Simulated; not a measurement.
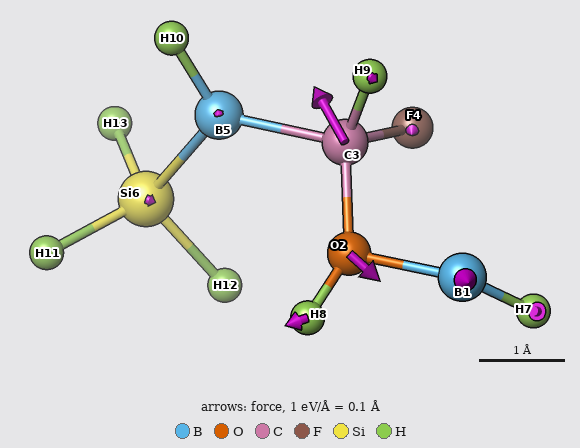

Starting geometry of CH$_{7}$B$_{2}$FOSi with the computed forces as purple arrows. Style: ball-and-stick. Shown at a tilt.

The run was meant to prepare an end point of a later path (hydrogen shift) calculation, from a guessed geometry; whether the relaxed structure still is that end point isn't judged here.

All numbers below come from RKS PBE-D4/STO-3G. Set-up: no spin polarisation; force threshold 0.02 eV/Å; at most 50 steps.

### Is this structure relaxed? If not, where do the atoms go?

It isn't relaxed: the largest force vector, on C3, is 8.80 eV/Å. The final displacements have little in common with the starting forces (cosine between the two patterns 0.15). The atom that moves furthest after the best rigid fit is H9 (1.13 Å). By element the largest moves are H 1.13 Å, B 1.03 Å, C 0.90 Å, O 0.56 Å, Si 0.42 Å, F 0.41 Å. Near-neighbour distances that change, for instance: O2–C3 1.395 → 2.526 Å, B1–C3 2.335 → 3.196 Å, O2–B5 2.439 → 1.811 Å, C3–B5 1.605 → 1.512 Å. Bonds break: O2–C3 (1.39 → 2.53 Å). Bond angles that change, for instance: B5–C3–H9 107.7° → 128.9°, B1–O2–H8 99.6° → 115.3°, F4–C3–B5 104.0° → 118.5°. Among other motions, groups turn about B1–O2 by about 75°. Over 25 accepted moves (26 points after the start) the energy falls by 501.0 kJ/mol. Largest force component: 6.6 eV/Å at the start, 0.013 eV/Å at the end. The line search rejected the trial step at point 20 of the run, counted from 0. The run took 2.8 min on 1 thread of Intel(R) Xeon(R) Platinum 8259CL CPU @ 2.50GHz (Skylake/Cascade Lake), with other jobs on the host, peak memory 0.22 GiB.

Limits of the set-up: STO-3G is a minimal basis, so the numbers are rough.
